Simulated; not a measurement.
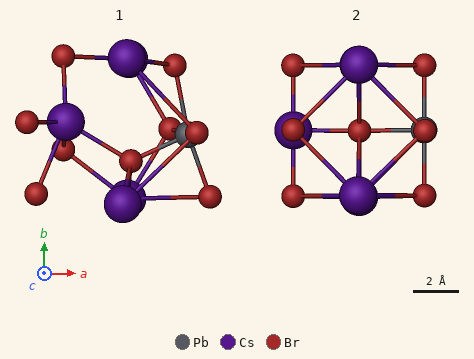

Two geometries of a defect cell of composition Pb₈Cs₈Br₂₄, drawn at one scale. One is the start of a relaxation, the other its converged end. The picture is a ball-and-stick view of the atoms within 5.8 Å of the atom that moves most (axes of the cell of the calculation (origin shifted)), seen along the c axis.

Method: DFT, PBEsol, PAW, plane waves. Set-up: plane-wave cutoff 420 eV; k-point mesh 1 × 1 × 1; mesh shifted by (0.25, 0.25, 0.25); no spin polarisation; atoms relaxed in a fixed cell; force threshold 0.03 eV/Å; at most 80 steps.

### Which one is relaxed?

Structure 1 is the relaxed one. The atoms of the start lie slightly off their symmetric places, so part of the fall in energy undoes that. After 24 geometry steps the energy has fallen by 5.389 eV per cell of the calculation. The largest force component goes from 1.9 to 0.0087 eV/Å. The forces were under the threshold at step 21, but the run went on from there. The largest moves, 1.44 Å, are those of Br atoms. By element the largest moves are Br 1.44 Å, Pb 1.38 Å, Cs 0.71 Å. The cell doesn't change. Near-neighbour distances that change, for instance: Br–Cs 4.131 → 5.658 Å, Br–Cs 4.200 → 5.706 Å, Br–Cs 4.184 → 5.568 Å, Br–Cs 4.182 → 5.437 Å. Bonds break, among them: Br–Cs (4.13 → 5.66 Å), Br–Cs (4.18 → 5.44 Å), Br–Cs (4.18 → 5.57 Å), Br–Cs (4.20 → 5.71 Å). Bond angles that change, for instance: Pb–Br–Cs 178.9° → 124.1°, Cs–Br–Cs 89.9° → 118.9°, Pb–Br–Cs 91.2° → 115.4°. The run took 14 s on 1 × NVIDIA GB200 with 8 threads of Arm Neoverse-V2, peak memory 1.9 GiB.
